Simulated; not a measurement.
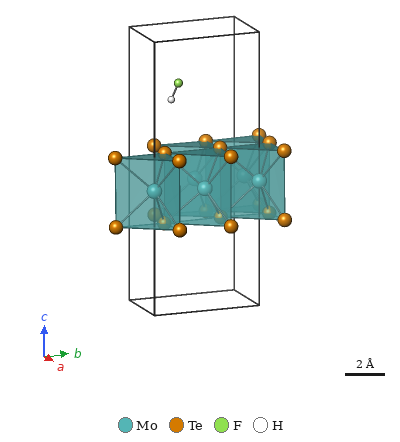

Figure 1. The input geometry (polyhedral view of the cell of the calculation, with the vacuum cut short, seen slightly off an axis; polyhedra are completed across the faces of the cell).

## Molecular dynamics of Mo4Te8HF (part 1 of 2)

The run: molecular dynamics of Mo4Te8HF (slab, 14 atoms in the cell). Method and program: DFT PBE-D3(BJ), scalar-relativistic, plane waves, PAW, no spin polarisation.

It belongs to a series of runs on one base structure; here: dynamics from the last frame of the run before.

## The program's output
```
Warning: md: disabling space-group detection — thermal motion breaks the input geometry's symmetry, so no spatial operation reduces the k-mesh or symmetrises the density; time reversal is kept, so that k and −k are solved as one point where they differ and the mesh holds both, and exact exchange and, on two spinor components, a DFT+U term hold to it where the run has them: on two components no moment then forms, and a state that bears one, which a typed moment (crystal.atoms[].spin; refused beside efield: under a hybrid functional) reaches, can lie lower, under hf by electronvolts; crystal.symmetry.detect: false (a key that needs symmetry detection or time reversal refuses this as the deck is read) with time_reversal: false beside it drops time reversal too
Engine: dft, aarch64-unknown-linux-gnu
Pseudopotentials: kind: paw
Pseudopotential: Mo, paw, valence charge 14, recommended cutoff 420 eV (normal), Mo.paw
Pseudopotential: Te, paw, valence charge 16, recommended cutoff 420 eV (normal), Te.paw
Pseudopotential: F, paw, valence charge 7, recommended cutoff 420 eV (normal), F.paw
Pseudopotential: H, paw, valence charge 1, recommended cutoff 420 eV (normal), H.paw
Functional definition: PBE
  parameter kappa = 0.804
  parameter beta = 0.06672455060314922
  exchange = pbe_x(kappa = kappa, mu = beta*pi^2/3)
  correlation = pbe_c(beta = beta)
Crystal: 14 atoms, lattice volume = 617.737 Å³
Basis set: ecut = 420 eV, 12101 PW (Γ), exchange–correlation on 96×96×192 points (8 copies of the dense FFT grid, shifted against one another)
Bands: 116, of which v1, the nominal top of the filled ones, is band 96 counted from 1 (95 counted from 0)
Symmetry: 1 space group operations
k-points: 4
Non-local potential: Mo, projectors of the file, l = 0: 3, l = 1: 2, l = 2: 2, l = 3: 1
Non-local potential: Te, projectors of the file, l = 0: 2, l = 1: 2, l = 2: 2, l = 3: 2
Non-local potential: F, projectors of the file, l = 0: 2, l = 1: 2, l = 2: 1
Non-local potential: H, projectors of the file, l = 0: 2, l = 1: 1
PAW form: soft (Blöchl's): semilocal exchange-correlation on the pseudo side does not see the compensation charge
PAW one-centre angular grid: Mo, 590 points (default); XC on 64 Gauss nodes
PAW one-centre angular grid: Te, 590 points (default); XC on 64 Gauss nodes
PAW one-centre angular grid: F, 110 points (default); XC on 64 Gauss nodes
PAW one-centre angular grid: H, 110 points (default); XC on 64 Gauss nodes
Initial density: superposition of atomic densities (neutral atoms: chi_scale 0, normalization atom), corrected by the library's trained network
Initial wavefunctions: pseudopotential atomic-orbital guess
Functional: x = pbe(κ = 0.804, μ = 0.2195149727645171), c = pbe(β = 0.06672455060314922)
SCF iter   1: F=—  HF=-76495.931887 eV  |F-HF|=—  |Δ(HF+E_count)|=         —  Δρ=3.93e-3  dr2=2.74e-1  ethr=1.77e-3  ⟨swp⟩=8.0  Hψ=1942  notcnv=0  defer=1
preconditioner: auto → Resta (q_TF=auto, 2.245 Å⁻¹)  ε∞=4.3  [insulator: Δε(μ)=1.546 eV  Ē_g=7.315 eV  σ=0.020 eV  W_gap=1.00  n_scr=136 (ndim 8)  ℏωp=13.2 eV  f_vac=0.468  D(μ)=0.00/eV (n_scr^D=0)  ε∞_Penn≈4.3  vacuum switching on, ρ_ref=3.9e-3 e/Å³]
SCF iter   2: F=—  HF=-76495.919938 eV  |F-HF|=—  |Δ(HF+E_count)|=   1.19e-2  Δρ=2.13e-3  dr2=2.59e-2  ethr=1.43e-4  ⟨swp⟩=2.8  Hψ=695  notcnv=0  defer=57
SCF iter   3: F=—  HF=-76495.925258 eV  |F-HF|=—  |Δ(HF+E_count)|=   5.32e-3  Δρ=1.50e-3  dr2=2.39e-2  ethr=1.35e-5  ⟨swp⟩=2.2  Hψ=555  notcnv=0  defer=57
SCF iter   4: F=—  HF=-76495.928892 eV  |F-HF|=—  |Δ(HF+E_count)|=   3.63e-3  Δρ=1.51e-3  dr2=3.81e-2  ethr=1.24e-5  ⟨swp⟩=2.5  Hψ=550  notcnv=0  defer=57
SCF iter   5: F=—  HF=-76495.927464 eV  |F-HF|=—  |Δ(HF+E_count)|=   1.43e-3  Δρ=6.23e-4  dr2=6.27e-3  ethr=1.24e-5  ⟨swp⟩=2.0  Hψ=492  notcnv=0  defer=57
SCF iter   6: F=—  HF=-76495.927346 eV  |F-HF|=—  |Δ(HF+E_count)|=   1.19e-4  Δρ=2.87e-4  dr2=1.45e-3  ethr=3.27e-6  ⟨swp⟩=2.0  Hψ=524  notcnv=0  defer=57
SCF iter   7: F=—  HF=-76495.927248 eV  |F-HF|=—  |Δ(HF+E_count)|=   9.73e-5  Δρ=7.42e-5  dr2=7.04e-5  ethr=7.56e-7  ⟨swp⟩=2.0  Hψ=497  notcnv=0  defer=57
SCF iter   8: F=—  HF=-76495.927261 eV  |F-HF|=—  |Δ(HF+E_count)|=   1.21e-5  Δρ=2.60e-5  dr2=6.00e-6  ethr=3.67e-8  ⟨swp⟩=2.5  Hψ=558  notcnv=0  defer=57
SCF iter   9: F=—  HF=-76495.927641 eV  |F-HF|=—  |Δ(HF+E_count)|=   3.80e-4  Δρ=1.11e-5  dr2=1.60e-6  ethr=3.13e-9  ⟨swp⟩=2.0  Hψ=622  notcnv=0  defer=57
SCF iter  10: F=—  HF=-76495.927641 eV  |F-HF|=—  |Δ(HF+E_count)|=   4.34e-8  Δρ=1.48e-5  dr2=3.97e-6  ethr=8.34e-10  ⟨swp⟩=2.0  Hψ=527  notcnv=0  defer=57  recentre
SCF iter  11: F=—  HF=-76495.927640 eV  |F-HF|=—  |Δ(HF+E_count)|=   3.39e-7  Δρ=4.14e-6  dr2=1.55e-7  ethr=8.34e-10  ⟨swp⟩=2.0  Hψ=525  notcnv=0  defer=57
SCF iter  12: F=—  HF=-76495.927640 eV  |F-HF|=—  |Δ(HF+E_count)|=   6.84e-8  Δρ=1.97e-6  dr2=4.70e-8  ethr=8.05e-11  ⟨swp⟩=2.8  Hψ=550  notcnv=0  defer=57
SCF iter  13: F=-76495.927640 eV  HF=-76495.927640 eV  |F-HF|=1.36e-8  |Δ(HF+E_count)|=   5.60e-9  Δρ=9.98e-7  dr2=1.27e-8  ethr=7.29e-12  ⟨swp⟩=3.2  Hψ=1547  notcnv=0
SCF 1 converged in 13 iterations: F = -76495.927640 eV  dr2 = 1.27e-8
  greatest PAW one-centre occupation: 0.998 electrons in one spin orbital (limit 2), on the Mo atom at site 6 (counted from 0), in its partial waves of l = 0
md step     0: t =     0.00 fs  T =   417.9 K  F+E_penalty+E_count = -76495.92764037 eV  E_kin = 0.756171 eV  (13 SCF iters)
Initial density: handed on by an earlier stage of this run
Initial wavefunctions: those handed on with the density
iter 1 solved again at ethr=3.35e-7 eV; its pass at ethr=3.10e-3 eV (dr2=6.44e-4 eV) is discarded
SCF iter   1: F=—  HF=-76495.928120 eV  |F-HF|=—  |Δ(HF+E_count)|=         —  Δρ=4.40e-4  dr2=4.20e-4  ethr=3.35e-7  ⟨swp⟩=4.2  Hψ=2113  notcnv=0
preconditioner: auto → Resta (q_TF=auto, 2.245 Å⁻¹)  ε∞=4.3  [insulator: Δε(μ)=1.547 eV  Ē_g=7.294 eV  σ=0.020 eV  W_gap=1.00  n_scr=136 (ndim 8)  ℏωp=13.2 eV  f_vac=0.470  D(μ)=0.00/eV (n_scr^D=0)  ε∞_Penn≈4.3  vacuum switching on, ρ_ref=3.9e-3 e/Å³]
SCF iter   2: F=—  HF=-76495.928089 eV  |F-HF|=—  |Δ(HF+E_count)|=   3.03e-5  Δρ=1.89e-4  dr2=7.20e-5  ethr=2.19e-7  ⟨swp⟩=3.0  Hψ=559  notcnv=0
SCF iter   3: F=—  HF=-76495.928121 eV  |F-HF|=—  |Δ(HF+E_count)|=   3.13e-5  Δρ=8.66e-5  dr2=5.18e-5  ethr=3.75e-8  ⟨swp⟩=2.0  Hψ=617  notcnv=0
SCF iter   4: F=—  HF=-76495.928132 eV  |F-HF|=—  |Δ(HF+E_count)|=   1.10e-5  Δρ=8.00e-5  dr2=1.09e-4  ethr=2.70e-8  ⟨swp⟩=2.0  Hψ=624  notcnv=0
SCF iter   5: F=—  HF=-76495.928130 eV  |F-HF|=—  |Δ(HF+E_count)|=   1.53e-6  Δρ=3.15e-5  dr2=1.67e-5  ethr=2.70e-8  ⟨swp⟩=1.0  Hψ=464  notcnv=0
SCF iter   6: F=—  HF=-76495.928135 eV  |F-HF|=—  |Δ(HF+E_count)|=   4.88e-6  Δρ=1.19e-5  dr2=2.42e-6  ethr=8.68e-9  ⟨swp⟩=2.0  Hψ=477  notcnv=0
SCF iter   7: F=—  HF=-76495.928511 eV  |F-HF|=—  |Δ(HF+E_count)|=   3.76e-4  Δρ=2.48e-6  dr2=5.28e-8  ethr=1.26e-9  ⟨swp⟩=2.0  Hψ=588  notcnv=0
SCF iter   8: F=—  HF=-76495.928511 eV  |F-HF|=—  |Δ(HF+E_count)|=   3.77e-8  Δρ=3.41e-6  dr2=2.15e-7  ethr=7.29e-12  ⟨swp⟩=5.2  Hψ=1548  notcnv=0
SCF iter   9: F=-76495.928511 eV  HF=-76495.928511 eV  |F-HF|=8.93e-9  |Δ(HF+E_count)|=   1.26e-8  Δρ=8.04e-7  dr2=1.20e-8  ethr=7.29e-12  ⟨swp⟩=3.5  Hψ=1566  notcnv=0
[...]
md step     1: t =     0.50 fs  T =   471.6 K  F+E_penalty+E_count = -76495.92851059 eV  E_kin = 0.853437 eV  (9 SCF iters, 13 dispersion substeps)
[... from here on the SCF iterations and repeated set-up lines of each step are left out, up to the last step ...]
md step     2: t =     1.00 fs  T =   493.5 K  F+E_penalty+E_count = -76495.92569504 eV  E_kin = 0.893049 eV  (10 SCF iters, 13 dispersion substeps)
md step     3: t =     1.50 fs  T =   460.8 K  F+E_penalty+E_count = -76495.91558415 eV  E_kin = 0.833871 eV  (10 SCF iters, 13 dispersion substeps)
md step     4: t =     2.00 fs  T =   468.9 K  F+E_penalty+E_count = -76495.89901238 eV  E_kin = 0.848506 eV  (10 SCF iters, 13 dispersion substeps)
md step     5: t =     2.50 fs  T =   508.9 K  F+E_penalty+E_count = -76495.88158489 eV  E_kin = 0.920977 eV  (5 SCF iters, 13 dispersion substeps)
md step     6: t =     3.00 fs  T =   523.0 K  F+E_penalty+E_count = -76495.86884306 eV  E_kin = 0.946353 eV  (7 SCF iters, 13 dispersion substeps)
md step     7: t =     3.50 fs  T =   590.6 K  F+E_penalty+E_count = -76495.86238801 eV  E_kin = 1.068799 eV  (5 SCF iters, 13 dispersion substeps)
md step     8: t =     4.00 fs  T =   599.8 K  F+E_penalty+E_count = -76495.86389369 eV  E_kin = 1.085425 eV  (5 SCF iters, 13 dispersion substeps)
md step     9: t =     4.50 fs  T =   578.8 K  F+E_penalty+E_count = -76495.87099255 eV  E_kin = 1.047430 eV  (6 SCF iters, 13 dispersion substeps)
md step    10: t =     5.00 fs  T =   550.7 K  F+E_penalty+E_count = -76495.87655797 eV  E_kin = 0.996516 eV  (10 SCF iters, 13 dispersion substeps)
md step    11: t =     5.50 fs  T =   554.0 K  F+E_penalty+E_count = -76495.87571354 eV  E_kin = 1.002542 eV  (6 SCF iters, 13 dispersion substeps)
md step    12: t =     6.00 fs  T =   566.0 K  F+E_penalty+E_count = -76495.86482271 eV  E_kin = 1.024343 eV  (4 SCF iters, 13 dispersion substeps)
md step    13: t =     6.50 fs  T =   548.6 K  F+E_penalty+E_count = -76495.84610764 eV  E_kin = 0.992811 eV  (6 SCF iters, 13 dispersion substeps)
md step    14: t =     7.00 fs  T =   546.9 K  F+E_penalty+E_count = -76495.82702117 eV  E_kin = 0.989612 eV  (6 SCF iters, 13 dispersion substeps)
md step    15: t =     7.50 fs  T =   512.2 K  F+E_penalty+E_count = -76495.81486957 eV  E_kin = 0.926866 eV  (7 SCF iters, 13 dispersion substeps)
md step    16: t =     8.00 fs  T =   515.7 K  F+E_penalty+E_count = -76495.81344847 eV  E_kin = 0.933302 eV  (5 SCF iters, 13 dispersion substeps)
md step    17: t =     8.50 fs  T =   533.5 K  F+E_penalty+E_count = -76495.81624060 eV  E_kin = 0.965480 eV  (6 SCF iters, 13 dispersion substeps)
md step    18: t =     9.00 fs  T =   509.8 K  F+E_penalty+E_count = -76495.81695390 eV  E_kin = 0.922509 eV  (5 SCF iters, 13 dispersion substeps)
md step    19: t =     9.50 fs  T =   521.2 K  F+E_penalty+E_count = -76495.80733529 eV  E_kin = 0.943177 eV  (6 SCF iters, 13 dispersion substeps)
md step    20: t =    10.00 fs  T =   562.2 K  F+E_penalty+E_count = -76495.78731607 eV  E_kin = 1.017417 eV  (11 SCF iters, 13 dispersion substeps)
md step    21: t =    10.50 fs  T =   571.6 K  F+E_penalty+E_count = -76495.76223776 eV  E_kin = 1.034355 eV  (5 SCF iters, 13 dispersion substeps)
md step    22: t =    11.00 fs  T =   552.9 K  F+E_penalty+E_count = -76495.74007983 eV  E_kin = 1.000531 eV  (7 SCF iters, 13 dispersion substeps)
md step    23: t =    11.50 fs  T =   576.3 K  F+E_penalty+E_count = -76495.72551469 eV  E_kin = 1.042943 eV  (8 SCF iters, 13 dispersion substeps)
md step    24: t =    12.00 fs  T =   539.6 K  F+E_penalty+E_count = -76495.71802280 eV  E_kin = 0.976392 eV  (7 SCF iters, 13 dispersion substeps)
md step    25: t =    12.50 fs  T =   519.9 K  F+E_penalty+E_count = -76495.71910034 eV  E_kin = 0.940780 eV  (7 SCF iters, 13 dispersion substeps)
md step    26: t =    13.00 fs  T =   488.4 K  F+E_penalty+E_count = -76495.72185358 eV  E_kin = 0.883766 eV  (5 SCF iters, 13 dispersion substeps)
md step    27: t =    13.50 fs  T =   492.7 K  F+E_penalty+E_count = -76495.71957473 eV  E_kin = 0.891681 eV  (6 SCF iters, 13 dispersion substeps)
md step    28: t =    14.00 fs  T =   522.6 K  F+E_penalty+E_count = -76495.70780073 eV  E_kin = 0.945785 eV  (7 SCF iters, 13 dispersion substeps)
md step    29: t =    14.50 fs  T =   475.7 K  F+E_penalty+E_count = -76495.68390351 eV  E_kin = 0.860755 eV  (7 SCF iters, 13 dispersion substeps)
md step    30: t =    15.00 fs  T =   496.8 K  F+E_penalty+E_count = -76495.65154712 eV  E_kin = 0.898975 eV  (11 SCF iters, 13 dispersion substeps)
md step    31: t =    15.50 fs  T =   523.0 K  F+E_penalty+E_count = -76495.61908712 eV  E_kin = 0.946384 eV  (7 SCF iters, 13 dispersion substeps)
md step    32: t =    16.00 fs  T =   501.7 K  F+E_penalty+E_count = -76495.59887757 eV  E_kin = 0.907970 eV  (8 SCF iters, 13 dispersion substeps)
md step    33: t =    16.50 fs  T =   504.5 K  F+E_penalty+E_count = -76495.59621990 eV  E_kin = 0.913008 eV  (6 SCF iters, 13 dispersion substeps)
md step    34: t =    17.00 fs  T =   491.3 K  F+E_penalty+E_count = -76495.60754465 eV  E_kin = 0.889051 eV  (5 SCF iters, 13 dispersion substeps)
md step    35: t =    17.50 fs  T =   506.3 K  F+E_penalty+E_count = -76495.61839859 eV  E_kin = 0.916260 eV  (6 SCF iters, 13 dispersion substeps)
md step    36: t =    18.00 fs  T =   530.3 K  F+E_penalty+E_count = -76495.61537986 eV  E_kin = 0.959696 eV  (6 SCF iters, 13 dispersion substeps)
md step    37: t =    18.50 fs  T =   533.2 K  F+E_penalty+E_count = -76495.59739101 eV  E_kin = 0.964899 eV  (6 SCF iters, 13 dispersion substeps)
md step    38: t =    19.00 fs  T =   517.3 K  F+E_penalty+E_count = -76495.56774330 eV  E_kin = 0.936038 eV  (7 SCF iters, 13 dispersion substeps)
md step    39: t =    19.50 fs  T =   511.7 K  F+E_penalty+E_count = -76495.53431682 eV  E_kin = 0.926014 eV  (7 SCF iters, 13 dispersion substeps)
md step    40: t =    20.00 fs  T =   504.3 K  F+E_penalty+E_count = -76495.50570689 eV  E_kin = 0.912643 eV  (11 SCF iters, 13 dispersion substeps)
md step    41: t =    20.50 fs  T =   490.4 K  F+E_penalty+E_count = -76495.49179365 eV  E_kin = 0.887535 eV  (5 SCF iters, 13 dispersion substeps)
md step    42: t =    21.00 fs  T =   471.2 K  F+E_penalty+E_count = -76495.49161391 eV  E_kin = 0.852692 eV  (5 SCF iters, 13 dispersion substeps)
md step    43: t =    21.50 fs  T =   485.4 K  F+E_penalty+E_count = -76495.49677783 eV  E_kin = 0.878446 eV  (5 SCF iters, 13 dispersion substeps)
md step    44: t =    22.00 fs  T =   467.6 K  F+E_penalty+E_count = -76495.50489076 eV  E_kin = 0.846271 eV  (6 SCF iters, 13 dispersion substeps)
md step    45: t =    22.50 fs  T =   468.2 K  F+E_penalty+E_count = -76495.51381609 eV  E_kin = 0.847324 eV  (5 SCF iters, 13 dispersion substeps)
md step    46: t =    23.00 fs  T =   484.6 K  F+E_penalty+E_count = -76495.51660998 eV  E_kin = 0.876963 eV  (6 SCF iters, 13 dispersion substeps)
md step    47: t =    23.50 fs  T =   504.3 K  F+E_penalty+E_count = -76495.50821778 eV  E_kin = 0.912571 eV  (5 SCF iters, 13 dispersion substeps)
md step    48: t =    24.00 fs  T =   534.0 K  F+E_penalty+E_count = -76495.48592259 eV  E_kin = 0.966368 eV  (5 SCF iters, 13 dispersion substeps)
md step    49: t =    24.50 fs  T =   504.3 K  F+E_penalty+E_count = -76495.45445672 eV  E_kin = 0.912541 eV  (7 SCF iters, 13 dispersion substeps)
md step    50: t =    25.00 fs  T =   488.4 K  F+E_penalty+E_count = -76495.42634788 eV  E_kin = 0.883816 eV  (11 SCF iters, 13 dispersion substeps)
md step    51: t =    25.50 fs  T =   480.2 K  F+E_penalty+E_count = -76495.41684915 eV  E_kin = 0.869039 eV  (8 SCF iters, 13 dispersion substeps)
md step    52: t =    26.00 fs  T =   478.7 K  F+E_penalty+E_count = -76495.42568582 eV  E_kin = 0.866352 eV  (6 SCF iters, 13 dispersion substeps)
md step    53: t =    26.50 fs  T =   485.5 K  F+E_penalty+E_count = -76495.44069935 eV  E_kin = 0.878625 eV  (8 SCF iters, 13 dispersion substeps)
md step    54: t =    27.00 fs  T =   529.7 K  F+E_penalty+E_count = -76495.44838068 eV  E_kin = 0.958609 eV  (6 SCF iters, 13 dispersion substeps)
md step    55: t =    27.50 fs  T =   505.3 K  F+E_penalty+E_count = -76495.44286144 eV  E_kin = 0.914385 eV  (5 SCF iters, 13 dispersion substeps)
md step    56: t =    28.00 fs  T =   525.3 K  F+E_penalty+E_count = -76495.42552343 eV  E_kin = 0.950672 eV  (7 SCF iters, 13 dispersion substeps)
md step    57: t =    28.50 fs  T =   511.0 K  F+E_penalty+E_count = -76495.40023394 eV  E_kin = 0.924778 eV  (7 SCF iters, 13 dispersion substeps)
md step    58: t =    29.00 fs  T =   433.7 K  F+E_penalty+E_count = -76495.37875392 eV  E_kin = 0.784775 eV  (8 SCF iters, 13 dispersion substeps)
md step    59: t =    29.50 fs  T =   426.6 K  F+E_penalty+E_count = -76495.36770517 eV  E_kin = 0.772011 eV  (6 SCF iters, 13 dispersion substeps)
md step    60: t =    30.00 fs  T =   436.1 K  F+E_penalty+E_count = -76495.36840063 eV  E_kin = 0.789142 eV  (11 SCF iters, 13 dispersion substeps)
md step    61: t =    30.50 fs  T =   441.5 K  F+E_penalty+E_count = -76495.37596798 eV  E_kin = 0.798975 eV  (7 SCF iters, 13 dispersion substeps)
md step    62: t =    31.00 fs  T =   472.5 K  F+E_penalty+E_count = -76495.38582771 eV  E_kin = 0.854985 eV  (5 SCF iters, 13 dispersion substeps)
md step    63: t =    31.50 fs  T =   481.8 K  F+E_penalty+E_count = -76495.39516023 eV  E_kin = 0.871868 eV  (5 SCF iters, 13 dispersion substeps)
md step    64: t =    32.00 fs  T =   472.6 K  F+E_penalty+E_count = -76495.39706875 eV  E_kin = 0.855177 eV  (7 SCF iters, 13 dispersion substeps)
md step    65: t =    32.50 fs  T =   465.8 K  F+E_penalty+E_count = -76495.38935906 eV  E_kin = 0.842982 eV  (7 SCF iters, 13 dispersion substeps)
md step    66: t =    33.00 fs  T =   436.1 K  F+E_penalty+E_count = -76495.37609923 eV  E_kin = 0.789208 eV  (5 SCF iters, 13 dispersion substeps)
md step    67: t =    33.50 fs  T =   423.1 K  F+E_penalty+E_count = -76495.36333745 eV  E_kin = 0.765724 eV  (6 SCF iters, 13 dispersion substeps)
md step    68: t =    34.00 fs  T =   399.0 K  F+E_penalty+E_count = -76495.35789302 eV  E_kin = 0.722093 eV  (6 SCF iters, 13 dispersion substeps)
SCF 260 converged in 6 iterations: F = -76495.498844 eV  dr2 = 7.00e-9
md step   259: t =   129.50 fs  T =   564.7 K  F+E_penalty+E_count = -76495.49884388 eV  E_kin = 1.021874 eV  (6 SCF iters, 15 dispersion substeps)
iter 1 solved again at ethr=2.45e-7 eV; its pass at ethr=3.10e-3 eV (dr2=4.71e-4 eV) is discarded
SCF iter   1: F=—  HF=-76495.500100 eV  |F-HF|=—  |Δ(HF+E_count)|=         —  Δρ=2.19e-4  dr2=1.22e-4  ethr=2.45e-7  ⟨swp⟩=4.0  Hψ=2316  notcnv=0
preconditioner: auto → Resta (q_TF=auto, 2.245 Å⁻¹)  ε∞=4.3  [insulator: Δε(μ)=1.475 eV  Ē_g=7.301 eV  σ=0.020 eV  W_gap=1.00  n_scr=136 (ndim 8)  ℏωp=13.2 eV  f_vac=0.470  D(μ)=0.00/eV (n_scr^D=0)  ε∞_Penn≈4.3  vacuum switching on, ρ_ref=3.9e-3 e/Å³]
SCF iter   2: F=—  HF=-76495.500115 eV  |F-HF|=—  |Δ(HF+E_count)|=   1.48e-5  Δρ=1.21e-4  dr2=6.46e-5  ethr=6.34e-8  ⟨swp⟩=2.0  Hψ=578  notcnv=0
SCF iter   3: F=—  HF=-76495.500099 eV  |F-HF|=—  |Δ(HF+E_count)|=   1.59e-5  Δρ=1.14e-4  dr2=2.04e-4  ethr=3.37e-8  ⟨swp⟩=2.0  Hψ=629  notcnv=0
SCF iter   4: F=—  HF=-76495.500075 eV  |F-HF|=—  |Δ(HF+E_count)|=   2.45e-5  Δρ=2.86e-5  dr2=1.17e-5  ethr=3.37e-8  ⟨swp⟩=2.0  Hψ=561  notcnv=0
SCF iter   5: F=—  HF=-76495.500468 eV  |F-HF|=—  |Δ(HF+E_count)|=   3.94e-4  Δρ=9.32e-6  dr2=1.06e-6  ethr=6.07e-9  ⟨swp⟩=2.0  Hψ=624  notcnv=0
SCF iter   6: F=—  HF=-76495.500468 eV  |F-HF|=—  |Δ(HF+E_count)|=   1.38e-8  Δρ=6.33e-6  dr2=5.51e-7  ethr=5.54e-10  ⟨swp⟩=2.2  Hψ=589  notcnv=0
SCF iter   7: F=—  HF=-76495.500469 eV  |F-HF|=—  |Δ(HF+E_count)|=   2.31e-8  Δρ=4.91e-6  dr2=3.93e-7  ethr=2.87e-10  ⟨swp⟩=2.0  Hψ=541  notcnv=0
SCF iter   8: F=—  HF=-76495.500468 eV  |F-HF|=—  |Δ(HF+E_count)|=   1.49e-8  Δρ=1.51e-6  dr2=3.11e-8  ethr=2.05e-10  ⟨swp⟩=1.8  Hψ=467  notcnv=0
SCF iter   9: F=-76495.500468 eV  HF=-76495.500468 eV  |F-HF|=3.67e-9  |Δ(HF+E_count)|=   5.34e-9  Δρ=7.79e-7  dr2=8.85e-9  ethr=7.29e-12  ⟨swp⟩=5.0  Hψ=1321  notcnv=0
SCF 261 converged in 9 iterations: F = -76495.500468 eV  dr2 = 8.85e-9
md step   260: t =   130.00 fs  T =   582.8 K  F+E_penalty+E_count = -76495.50046849 eV  E_kin = 1.054737 eV  (9 SCF iters, 15 dispersion substeps)
```

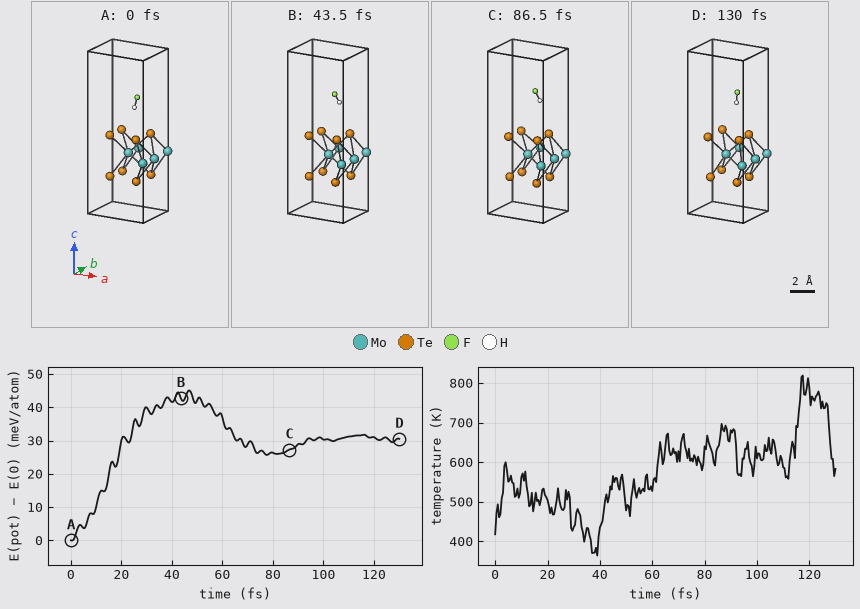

Figure 2. Frames of the molecular dynamics (ball-and-stick, simulation cell, with the vacuum cut short, seen slightly off an axis) above the curves, on which the letters mark them. The trajectory kept here has 261 frames over 130 fs. The temperature starts at 418 K, ranges from 364 to 819 K and averages 650 K over the second half. The potential energy ends 30.5 meV/atom above its first value. With the common drift removed, the root-mean-square displacement is 0.25 Å, and H14 has moved furthest (0.46 Å).

Timing: the PBE-D3(BJ) dynamics run behind this (14 atoms in its input) took 31 min on 2 threads of Arm Neoverse V1, with a peak memory of 1.3 GiB. The command was `dft run input.yaml --threads 2 --pin off --max-ram 5120MiB --backend cpu --events-out ev --progress --plain --runs-dir out`. The host was shared with other jobs. The program was a development build.
